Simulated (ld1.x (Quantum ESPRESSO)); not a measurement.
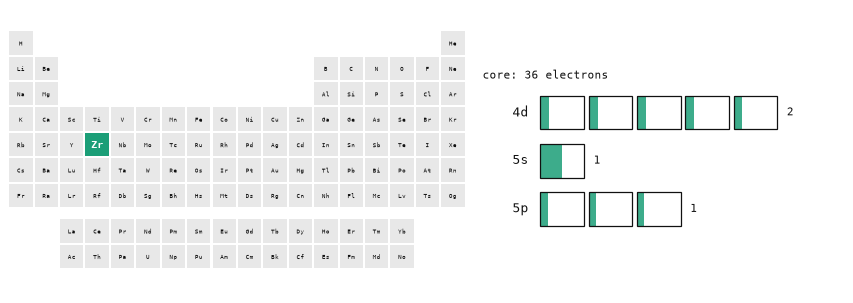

Left, the place of zirconium in the periodic table; right, the valence shells of the reference configuration: a box for each of the 2l + 1 orbitals, shaded by the share of the shell that is filled, with the electron count at the right.

**Zr: pseudopotential generation (part 1 of 2)**

Zirconium (Zr, Z = 40), core [Kr], reference valence 4d2 5s1 5p1, valence charge 4. Computed at this level: TM potential, LDA (PZ), fully relativistic, made with ld1.x (Quantum ESPRESSO) 7.5.

### Input file
```
 &input
   title='Zr', zed=40., rel=2, dft='PZ', iswitch=3,
   config='[Kr] 4d2 5s1 5p1', rel_dist='average',
   nld=5, rlderiv=3.30, eminld=-2.0, emaxld=5.0, deld=0.02
 /
 &inputp
   pseudotype=2, tm=.true., lloc=2,
   nlcc=.false.,
   file_pseudopw='Zr.UPF', file_wfcaegen='ae.wfc', file_wfcncgen='nc.wfc', file_beta='beta', file_chi='chi'
 /
3
5S  1  0   1.00   0.00  2.70  2.70  0.0
5P  2  1   1.00   0.00  3.05  3.05  0.0
4D  3  2   2.00   0.00  2.70  2.70  0.0
 &test
   configts(1)='4d2 5s1 5p1'
 /
```

### Input of the test run
```
 &input
   title='Zr', zed=40., rel=2, dft='PZ', iswitch=2,
   config='[Kr] 4d2 5s1 5p1', rel_dist='average'
 /
 &test
   file_pseudo='Zr.UPF', nconf=8,
   configts(1)='4d2 5s1 5p1',
   configts(2)='4d2 5s2 5p0',
   configts(3)='4d2 5s1 5p0',
   configts(4)='4d2 5s0 5p0',
   configts(5)='4d2 5s0 5p1',
   configts(6)='4d3 5s1 5p0',
   configts(7)='4d1 5s2 5p1',
   configts(8)='4d2.5 5s1.5 5p0'
 /
```

Command:
```bash
ld1.x < Zr.in > Zr.out
```

### Log
```
     Program LD1 v.7.5
     --------------------------- All-electron run ----------------------------

     Zr
     dirac relativistic calculation

     atomic number is 40.00
     dft =PZ   lsd =0 sic =0 latt =0  beta=0.20 tr2=1.0E-14
     Exchange-correlation= PZ
                           (   1   1   0   0   0   0   0)
     mesh =1225 r(mesh) = 100.59681 a.u. xmin = -7.00 dx = 0.01250
     1 Ry =  13.60569312 eV, c = 137.03599908

     n l j   nl                  e(Ry)          e(Ha)          e(eV)
     Spin orbit split results
     1 0 0.5 1S 1( 2.00)     -1307.7262      -653.8631    -17792.5220
     2 0 0.5 2S 1( 2.00)      -181.2855       -90.6428     -2466.5155
     2 1 0.5 2P 1( 2.00)      -166.0821       -83.0410     -2259.6618
     2 1 1.5 2P 1( 4.00)      -159.7828       -79.8914     -2173.9554
     3 0 0.5 3S 1( 2.00)       -29.7420       -14.8710      -404.6606
     3 1 0.5 3P 1( 2.00)       -24.0796       -12.0398      -327.6194
     3 1 1.5 3P 1( 4.00)       -23.0751       -11.5376      -313.9533
     4 0 0.5 4S 1( 2.00)        -4.0958        -2.0479       -55.7268
     4 1 0.5 4P 1( 2.00)        -2.5688        -1.2844       -34.9508
     4 1 1.5 4P 1( 4.00)        -2.4360        -1.2180       -33.1440
     3 2 1.5 3D 1( 4.00)       -13.0513        -6.5256      -177.5718
     3 2 2.5 3D 1( 6.00)       -12.8676        -6.4338      -175.0729
     4 2 1.5 4D 1( 0.80)        -0.3588        -0.1794        -4.8822
     4 2 2.5 4D 1( 1.20)        -0.3489        -0.1744        -4.7469
     5 0 0.5 5S 1( 1.00)        -0.3923        -0.1961        -5.3372
     5 1 0.5 5P 1( 0.33)        -0.1632        -0.0816        -2.2200
     5 1 1.5 5P 1( 0.67)        -0.1546        -0.0773        -2.1036
     Averaged results
     1 0     1S 1( 2.00)     -1307.7262      -653.8631    -17792.5220
     2 0     2S 1( 2.00)      -181.2855       -90.6428     -2466.5155
     2 1     2P 1( 6.00)      -161.8825       -80.9413     -2202.5242
     3 0     3S 1( 2.00)       -29.7420       -14.8710      -404.6606
     3 1     3P 1( 6.00)       -23.4100       -11.7050      -318.5087
     4 0     4S 1( 2.00)        -4.0958        -2.0479       -55.7268
     4 1     4P 1( 6.00)        -2.4803        -1.2402       -33.7463
     3 2     3D 1(10.00)       -12.9411        -6.4705      -176.0724
     4 2     4D 1( 2.00)        -0.3529        -0.1764        -4.8010
     5 0     5S 1( 1.00)        -0.3923        -0.1961        -5.3372
     5 1     5P 1( 1.00)        -0.1575        -0.0787        -2.1424

     final scf error:  7.1E-15 reached in  37 iterations

     Etot =   -7189.812463 Ry,   -3594.906232 Ha,  -97822.381988 eV

     Ekin =    7427.903898 Ry,    3713.951949 Ha,  101061.780985 eV
     Encl =  -17356.073121 Ry,   -8678.036561 Ha, -236141.404710 eV
     Eh   =    2958.442236 Ry,    1479.221118 Ha,   40251.657191 eV
     Exc  =    -220.085476 Ry,    -110.042738 Ha,   -2994.415454 eV

     normalization and overlap integrals

     s(1S/1S) =  1.000000  <r> =   0.0371  <r2> =    0.0019  r(max) =   0.0241
     s(2S/2S) =  1.000000  <r> =   0.1625  <r2> =    0.0312  r(max) =   0.1368
     s(2P/2P) =  1.000000  <r> =   0.1387  <r2> =    0.0236  r(max) =   0.1066
     s(2P/2P) =  1.000000  <r> =   0.1431  <r2> =    0.0250  r(max) =   0.1107
     s(3S/3S) =  1.000000  <r> =   0.4592  <r2> =    0.2420  r(max) =   0.4111
     s(3P/3P) =  1.000000  <r> =   0.4555  <r2> =    0.2422  r(max) =   0.3960
     s(3P/3P) =  1.000000  <r> =   0.4661  <r2> =    0.2533  r(max) =   0.4060
     s(4S/4S) =  1.000000  <r> =   1.2116  <r2> =    1.6670  r(max) =   1.0764
     s(4P/4P) =  1.000000  <r> =   1.3463  <r2> =    2.0834  r(max) =   1.1602
     s(4P/4P) =  1.000000  <r> =   1.3782  <r2> =    2.1836  r(max) =   1.1896
     s(3D/3D) =  1.000000  <r> =   0.4507  <r2> =    0.2460  r(max) =   0.3451
     s(3D/3D) =  1.000000  <r> =   0.4543  <r2> =    0.2498  r(max) =   0.3495
     s(4D/4D) =  1.000000  <r> =   2.2151  <r2> =    6.0800  r(max) =   1.5859
     s(4D/4D) =  1.000000  <r> =   2.2406  <r2> =    6.2255  r(max) =   1.6058
     s(5S/5S) =  1.000000  <r> =   3.6200  <r2> =   14.9530  r(max) =   3.0760
     s(5P/5P) =  1.000000  <r> =   4.8221  <r2> =   26.8707  r(max) =   3.9496
     s(5P/5P) =  1.000000  <r> =   4.9433  <r2> =   28.2253  r(max) =   4.0496

     ------------------------ End of All-electron run ------------------------

     --------------------- Generating NC pseudopotential ---------------------

      Generating local pot.: lloc=2, j= 1.50, matching radius rcloc =   2.7000

      Generating local pot.: lloc=2, j= 2.50, matching radius rcloc =   2.7000

     Fully relativistic calculation: |psi|^2

     Wfc 5S LC norm =  0.99996959 SC norm =  0.00002864 missing  0.00000177

     Wfc 5P LC norm =  0.99998318 SC norm =  0.00001662 missing  0.00000020

     Wfc 5P LC norm =  0.99998397 SC norm =  0.00001329 missing  0.00000274

      Wfc   5S  rcut= 2.681  Using Troullier-Martins method

      Wfc   5P  rcut= 3.038  Using Troullier-Martins method

      Wfc   5P  rcut= 3.038  Using Troullier-Martins method

     ------------------- End of pseudopotential generation -------------------

     --------------------------- All-electron run ----------------------------

     Zr
     dirac relativistic calculation

     atomic number is 40.00
     dft =PZ   lsd =0 sic =0 latt =0  beta=0.20 tr2=1.0E-14
     Exchange-correlation= PZ
                           (   1   1   0   0   0   0   0)
     mesh =1225 r(mesh) = 100.59681 a.u. xmin = -7.00 dx = 0.01250
     1 Ry =  13.60569312 eV, c = 137.03599908

     n l j   nl                  e(Ry)          e(Ha)          e(eV)
     Spin orbit split results
     1 0 0.5 1S 1( 2.00)     -1307.7262      -653.8631    -17792.5220
     2 0 0.5 2S 1( 2.00)      -181.2855       -90.6428     -2466.5155
     2 1 0.5 2P 1( 2.00)      -166.0821       -83.0410     -2259.6618
     2 1 1.5 2P 1( 4.00)      -159.7828       -79.8914     -2173.9554
     3 0 0.5 3S 1( 2.00)       -29.7420       -14.8710      -404.6606
     3 1 0.5 3P 1( 2.00)       -24.0796       -12.0398      -327.6194
     3 1 1.5 3P 1( 4.00)       -23.0751       -11.5376      -313.9533
     4 0 0.5 4S 1( 2.00)        -4.0958        -2.0479       -55.7268
     4 1 0.5 4P 1( 2.00)        -2.5688        -1.2844       -34.9508
     4 1 1.5 4P 1( 4.00)        -2.4360        -1.2180       -33.1440
     3 2 1.5 3D 1( 4.00)       -13.0513        -6.5256      -177.5718
     3 2 2.5 3D 1( 6.00)       -12.8676        -6.4338      -175.0729
     4 2 1.5 4D 1( 0.80)        -0.3588        -0.1794        -4.8822
     4 2 2.5 4D 1( 1.20)        -0.3489        -0.1744        -4.7469
     5 0 0.5 5S 1( 1.00)        -0.3923        -0.1961        -5.3372
     5 1 0.5 5P 1( 0.33)        -0.1632        -0.0816        -2.2200
     5 1 1.5 5P 1( 0.67)        -0.1546        -0.0773        -2.1036
     Averaged results
     1 0     1S 1( 2.00)     -1307.7262      -653.8631    -17792.5220
     2 0     2S 1( 2.00)      -181.2855       -90.6428     -2466.5155
     2 1     2P 1( 6.00)      -161.8825       -80.9413     -2202.5242
     3 0     3S 1( 2.00)       -29.7420       -14.8710      -404.6606
     3 1     3P 1( 6.00)       -23.4100       -11.7050      -318.5087
     4 0     4S 1( 2.00)        -4.0958        -2.0479       -55.7268
     4 1     4P 1( 6.00)        -2.4803        -1.2402       -33.7463
     3 2     3D 1(10.00)       -12.9411        -6.4705      -176.0724
     4 2     4D 1( 2.00)        -0.3529        -0.1764        -4.8010
     5 0     5S 1( 1.00)        -0.3923        -0.1961        -5.3372
     5 1     5P 1( 1.00)        -0.1575        -0.0787        -2.1424

     final scf error:  7.1E-15 reached in  37 iterations

     Etot =   -7189.812463 Ry,   -3594.906232 Ha,  -97822.381988 eV

     Ekin =    7427.903898 Ry,    3713.951949 Ha,  101061.780985 eV
     Encl =  -17356.073121 Ry,   -8678.036561 Ha, -236141.404710 eV
     Eh   =    2958.442236 Ry,    1479.221118 Ha,   40251.657191 eV
     Exc  =    -220.085476 Ry,    -110.042738 Ha,   -2994.415454 eV

     normalization and overlap integrals

     s(1S/1S) =  1.000000  <r> =   0.0371  <r2> =    0.0019  r(max) =   0.0241
     s(2S/2S) =  1.000000  <r> =   0.1625  <r2> =    0.0312  r(max) =   0.1368
     s(2P/2P) =  1.000000  <r> =   0.1387  <r2> =    0.0236  r(max) =   0.1066
     s(2P/2P) =  1.000000  <r> =   0.1431  <r2> =    0.0250  r(max) =   0.1107
     s(3S/3S) =  1.000000  <r> =   0.4592  <r2> =    0.2420  r(max) =   0.4111
     s(3P/3P) =  1.000000  <r> =   0.4555  <r2> =    0.2422  r(max) =   0.3960
     s(3P/3P) =  1.000000  <r> =   0.4661  <r2> =    0.2533  r(max) =   0.4060
     s(4S/4S) =  1.000000  <r> =   1.2116  <r2> =    1.6670  r(max) =   1.0764
     s(4P/4P) =  1.000000  <r> =   1.3463  <r2> =    2.0834  r(max) =   1.1602
     s(4P/4P) =  1.000000  <r> =   1.3782  <r2> =    2.1836  r(max) =   1.1896
     s(3D/3D) =  1.000000  <r> =   0.4507  <r2> =    0.2460  r(max) =   0.3451
     s(3D/3D) =  1.000000  <r> =   0.4543  <r2> =    0.2498  r(max) =   0.3495
     s(4D/4D) =  1.000000  <r> =   2.2151  <r2> =    6.0800  r(max) =   1.5859
     s(4D/4D) =  1.000000  <r> =   2.2406  <r2> =    6.2255  r(max) =   1.6058
     s(5S/5S) =  1.000000  <r> =   3.6200  <r2> =   14.9530  r(max) =   3.0760
     s(5P/5P) =  1.000000  <r> =   4.8221  <r2> =   26.8707  r(max) =   3.9496
     s(5P/5P) =  1.000000  <r> =   4.9433  <r2> =   28.2253  r(max) =   4.0496

     ------------------------ End of All-electron run ------------------------

     Computing logarithmic derivative in   3.29495
     Computing logarithmic derivative in   3.29495
     Computing the partial wave expansion
     R is outside the sphere for l=    0 j= 0.50
     R is outside the sphere for l=    1 j= 0.50
     R is outside the sphere for l=    1 j= 1.50
       no projector for channel:   2
       no projector for channel:   2

     ---------------------- Testing the pseudopotential ----------------------

     Zr
     dirac relativistic calculation

     atomic number is 40.00   valence charge is  4.00
     dft =PZ   lsd =0 sic =0 latt =0  beta=0.20 tr2=1.0E-14
     mesh =1225 r(mesh) = 100.59681 xmin = -7.00 dx = 0.01250

     n l  j  nl             e AE (Ry)       e PS (Ry)    De AE-PS (Ry)
     3 2 1.5 4D   1( 0.80)       -0.35883       -0.35283       -0.00600  !
     3 2 2.5 4D   1( 1.20)       -0.34889       -0.35283        0.00394
     1 0 0.5 5S   1( 1.00)       -0.39228       -0.39228        0.00000
     2 1 0.5 5P   1( 0.33)       -0.16317       -0.16317       -0.00000
     2 1 1.5 5P   1( 0.67)       -0.15461       -0.15462        0.00000

     eps = 9.8E-15  iter = 12

     Etot =   -7189.812463 Ry,   -3594.906232 Ha,  -97822.381988 eV
     Etotps =    -5.345767 Ry,      -2.672883 Ha,     -72.732859 eV

     Ekin =       5.810067 Ry,       2.905034 Ha,      79.049990 eV
     Encl =     -14.692463 Ry,      -7.346231 Ha,    -199.901140 eV
     Ehrt =       4.549012 Ry,       2.274506 Ha,      61.892460 eV
     Ecxc =      -1.520368 Ry,      -0.760184 Ha,     -20.685662 eV
     Epseu=       0.507985 Ry,       0.253993 Ha,       6.911494 eV

     ---------------------- End of pseudopotential test ----------------------
```

### Output of the test run (extracts)
```
     ---------------------- Testing the pseudopotential ----------------------

     Zr
     dirac relativistic calculation

     atomic number is 40.00   valence charge is  4.00
     dft =PZ   lsd =0 sic =0 latt =0  beta=0.20 tr2=1.0E-14
     mesh =1225 r(mesh) = 100.59681 xmin = -7.00 dx = 0.01250

     n l  j  nl             e AE (Ry)       e PS (Ry)    De AE-PS (Ry)
     3 2 1.5 4D   1( 0.80)       -0.35883       -0.35283       -0.00600  !
     3 2 2.5 4D   1( 1.20)       -0.34889       -0.35283        0.00394
     1 0 0.5 5S   1( 1.00)       -0.39228       -0.39228        0.00000
     2 1 0.5 5P   1( 0.33)       -0.16317       -0.16317       -0.00000
     2 1 1.5 5P   1( 0.67)       -0.15461       -0.15462        0.00000

     eps = 9.7E-15  iter = 12

     Etot =   -7189.812463 Ry,   -3594.906232 Ha,  -97822.381988 eV
     Etotps =    -5.345767 Ry,      -2.672883 Ha,     -72.732859 eV

     Ekin =       5.810067 Ry,       2.905034 Ha,      79.049990 eV
     Encl =     -14.692463 Ry,      -7.346231 Ha,    -199.901140 eV
     Ehrt =       4.549012 Ry,       2.274506 Ha,      61.892460 eV
     Ecxc =      -1.520368 Ry,      -0.760184 Ha,     -20.685662 eV
     Epseu=       0.507985 Ry,       0.253993 Ha,       6.911494 eV

     ---------------------- End of pseudopotential test ----------------------

     ---------------------- Testing the pseudopotential ----------------------

     Zr
     dirac relativistic calculation

     atomic number is 40.00   valence charge is  4.00
     dft =PZ   lsd =0 sic =0 latt =0  beta=0.20 tr2=1.0E-14
     mesh =1225 r(mesh) = 100.59681 xmin = -7.00 dx = 0.01250

     n l  j  nl             e AE (Ry)       e PS (Ry)    De AE-PS (Ry)
     3 2 1.5 4D   1( 0.80)       -0.28043       -0.27427       -0.00616  !
     3 2 2.5 4D   1( 1.20)       -0.27090       -0.27427        0.00337
     1 0 0.5 5S   1( 2.00)       -0.33771       -0.33858        0.00087
     2 1 0.5 5P   1( 0.00)       -0.11926       -0.11932        0.00006
     2 1 1.5 5P   1( 0.00)       -0.11151       -0.11158        0.00007

     eps = 9.4E-15  iter =  9

     Etot =   -7190.041403 Ry,   -3595.020702 Ha,  -97825.496873 eV
     Etotps =    -5.575048 Ry,      -2.787524 Ha,     -75.852389 eV
     dEtot_ae =      -0.228940 Ry
     dEtot_ps =      -0.229281 Ry,   Delta E=       0.000341 Ry

     Ekin =       5.561114 Ry,       2.780557 Ha,      75.662807 eV
     Encl =     -15.033903 Ry,      -7.516952 Ha,    -204.546674 eV
     Ehrt =       4.833512 Ry,       2.416756 Ha,      65.763284 eV
     Ecxc =      -1.604570 Ry,      -0.802285 Ha,     -21.831288 eV
     Epseu=       0.668800 Ry,       0.334400 Ha,       9.099482 eV

     ---------------------- End of pseudopotential test ----------------------

     ---------------------- Testing the pseudopotential ----------------------

     Zr
     dirac relativistic calculation

     atomic number is 40.00   valence charge is  4.00
     dft =PZ   lsd =0 sic =0 latt =0  beta=0.20 tr2=1.0E-14
     mesh =1225 r(mesh) = 100.59681 xmin = -7.00 dx = 0.01250

     n l  j  nl             e AE (Ry)       e PS (Ry)    De AE-PS (Ry)
     3 2 1.5 4D   1( 0.80)       -0.75502       -0.74754       -0.00748  !
     3 2 2.5 4D   1( 1.20)       -0.74461       -0.74754        0.00293
     1 0 0.5 5S   1( 1.00)       -0.75130       -0.75026       -0.00104
     2 1 0.5 5P   1( 0.00)       -0.48184       -0.48537        0.00352
     2 1 1.5 5P   1( 0.00)       -0.46920       -0.46830       -0.00090

     eps = 7.7E-15  iter = 19

     Etot =   -7189.501048 Ry,   -3594.750524 Ha,  -97818.144960 eV
     Etotps =    -5.034524 Ry,      -2.517262 Ha,     -68.498184 eV
     dEtot_ae =       0.311416 Ry
     dEtot_ps =       0.311243 Ry,   Delta E=       0.000173 Ry

     Ekin =       5.822810 Ry,       2.911405 Ha,      79.223361 eV
     Encl =     -13.176583 Ry,      -6.588291 Ha,    -179.276543 eV
     Ehrt =       3.174166 Ry,       1.587083 Ha,      43.186723 eV
     Ecxc =      -1.274465 Ry,      -0.637233 Ha,     -17.339981 eV
     Epseu=       0.419549 Ry,       0.209775 Ha,       5.708255 eV

     ---------------------- End of pseudopotential test ----------------------

     ---------------------- Testing the pseudopotential ----------------------

     Zr
     dirac relativistic calculation

     atomic number is 40.00   valence charge is  4.00
     dft =PZ   lsd =0 sic =0 latt =0  beta=0.20 tr2=1.0E-14
     mesh =1225 r(mesh) = 100.59681 xmin = -7.00 dx = 0.01250

     n l  j  nl             e AE (Ry)       e PS (Ry)    De AE-PS (Ry)
     3 2 1.5 4D   1( 0.80)       -1.29399       -1.28053       -0.01345  !
     3 2 2.5 4D   1( 1.20)       -1.28248       -1.28053       -0.00195
     1 0 0.5 5S   1( 0.00)       -1.19595       -1.18622       -0.00973  !
     2 1 0.5 5P   1( 0.00)       -0.87538       -0.87538        0.00000
     2 1 1.5 5P   1( 0.00)       -0.85753       -0.99918        0.14165  !

     eps = 1.7E-17  iter = 10

     Etot =   -7188.527840 Ry,   -3594.263920 Ha,  -97804.903791 eV
     Etotps =    -4.065603 Ry,      -2.032801 Ha,     -55.315340 eV
     dEtot_ae =       1.284624 Ry
     dEtot_ps =       1.280164 Ry,   Delta E=       0.004460 Ry

     Ekin =       6.073427 Ry,       3.036714 Ha,      82.633188 eV
     Encl =     -10.985203 Ry,      -5.492602 Ha,    -149.461303 eV
     Ehrt =       1.790255 Ry,       0.895128 Ha,      24.357662 eV
     Ecxc =      -0.944082 Ry,      -0.472041 Ha,     -12.844887 eV

     ---------------------- End of pseudopotential test ----------------------

     ---------------------- Testing the pseudopotential ----------------------

     Zr
     dirac relativistic calculation

     atomic number is 40.00   valence charge is  4.00
     dft =PZ   lsd =0 sic =0 latt =0  beta=0.20 tr2=1.0E-14
     mesh =1225 r(mesh) = 100.59681 xmin = -7.00 dx = 0.01250

     n l  j  nl             e AE (Ry)       e PS (Ry)    De AE-PS (Ry)
     3 2 1.5 4D   1( 0.80)       -0.82636       -1.11745        0.29109  !
     3 2 2.5 4D   1( 1.20)       -0.81561       -1.11745        0.30184  !
     1 0 0.5 5S   1( 0.00)       -0.80018       -1.04024        0.24005  !
     2 1 0.5 5P   1( 0.33)       -0.52616       -0.88492        0.35876  !
     2 1 1.5 5P   1( 0.67)       -0.51320       -0.47327       -0.03993  !

     eps = 6.5E-08  iter =201

     Etot =   -7189.221116 Ry,   -3594.610558 Ha,  -97814.336296 eV
     Etotps =    -4.696251 Ry,      -2.348126 Ha,     -63.895751 eV
     dEtot_ae =       0.591347 Ry
     dEtot_ps =       0.649515 Ry,   Delta E=      -0.058168 Ry

     Ekin =       5.789437 Ry,       2.894719 Ha,      78.769304 eV
     Encl =     -11.618887 Ry,      -5.809444 Ha,    -158.083017 eV
     Ehrt =       2.161906 Ry,       1.080953 Ha,      29.414229 eV
     Ecxc =      -1.028707 Ry,      -0.514353 Ha,     -13.996266 eV

     ---------------------- End of pseudopotential test ----------------------

     ---------------------- Testing the pseudopotential ----------------------

     Zr
     dirac relativistic calculation

     atomic number is 40.00   valence charge is  4.00
     dft =PZ   lsd =0 sic =0 latt =0  beta=0.20 tr2=1.0E-14
     mesh =1225 r(mesh) = 100.59681 xmin = -7.00 dx = 0.01250

     n l  j  nl             e AE (Ry)       e PS (Ry)    De AE-PS (Ry)
     3 2 1.5 4D   1( 1.20)       -0.18788       -0.18235       -0.00553  !
     3 2 2.5 4D   1( 1.80)       -0.17965       -0.18235        0.00270
     1 0 0.5 5S   1( 1.00)       -0.29657       -0.29670        0.00013
     2 1 0.5 5P   1( 0.00)       -0.09801       -0.09256       -0.00545  !
     2 1 1.5 5P   1( 0.00)       -0.09165       -0.08985       -0.00180

     eps = 9.2E-15  iter = 12

     Etot =   -7189.951380 Ry,   -3594.975690 Ha,  -97824.272050 eV
     Etotps =    -5.484274 Ry,      -2.742137 Ha,     -74.617354 eV
     dEtot_ae =      -0.138917 Ry
     dEtot_ps =      -0.138508 Ry,   Delta E=      -0.000409 Ry

     Ekin =       7.146907 Ry,       3.573454 Ha,      97.238630 eV
     Encl =     -16.377820 Ry,      -8.188910 Ha,    -222.831592 eV
     Ehrt =       5.156106 Ry,       2.578053 Ha,      70.152393 eV
     Ecxc =      -1.705742 Ry,      -0.852871 Ha,     -23.207800 eV
     Epseu=       0.296274 Ry,       0.148137 Ha,       4.031016 eV

     ---------------------- End of pseudopotential test ----------------------
```

(Continued in part 2.) Outcome of the run: generated, with a ghost state; no spin-orbit splitting in 4d.

Timing: the calculation behind this needed 6.2 s of wall time on one thread (processor not recorded).
